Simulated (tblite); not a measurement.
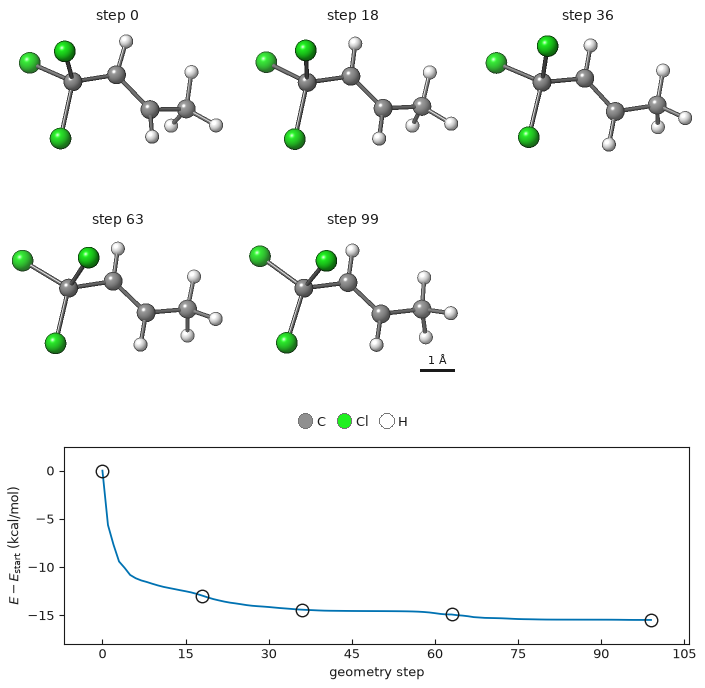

Frames of a relaxation of C4H5Cl3 (charge +1, multiplicity 2), marked on the history of the run. A ball-and-stick model, seen at a tilt.

Theory: GFN2-xTB geometry optimisation, gas phase (tblite). 

Q: What happens along the run?

A: After 99 geometry steps the energy has fallen by 15.5 kcal/mol. A Cl atom moves most after the best rigid fit: 0.81 Å. Largest moves by element: Cl 0.81 Å, H 0.70 Å, C 0.19 Å. Some distances before and after: C–Cl 2.749 → 2.398 Å, C–C 1.445 → 1.362 Å, C–Cl 1.794 → 1.864 Å, C–C 1.511 → 1.455 Å. Bond angles that change, for instance: C–C–Cl 114.8° → 90.5°, H–C–H 113.3° → 102.7°, C–C–H 103.5° → 113.6°. Groups turn about C–C by about 35°, C–C by about 25°. From step 0 to 18: an H atom moves most (0.36 Å), energy −13.0 kcal/mol. From step 18 to 36: an H atom moves most (0.41 Å), energy −1.46 kcal/mol. From step 36 to 63: a Cl atom moves most (0.40 Å), energy −0.50 kcal/mol. From step 63 to 99: an H atom moves most (0.17 Å), energy −0.57 kcal/mol.

```
step  E − E(0), kcal/mol
   0                0.00
   1               -5.64
   2               -7.68
   3               -9.42
   4              -10.08
   5              -10.81
   6              -11.15
   7              -11.38
   8              -11.54
   9              -11.73
  10              -11.90
  15              -12.50
  19              -13.14
  24              -13.76
  29              -14.09
  33              -14.29
  38              -14.47
  43              -14.54
  47              -14.56
  52              -14.57
  57              -14.62
  62              -14.91
  66              -15.10
  71              -15.29
  76              -15.40
  80              -15.44
  85              -15.45
  90              -15.45
  94              -15.47
  99              -15.48
```

Time and hardware: the GFN2-xTB geometry optimisation behind this (12 atoms in its input) needed 1.5 s (wall time) on one thread of Arm Neoverse N1, with a peak memory of 0.18 GiB. The host was shared with other jobs, which can slow a run.
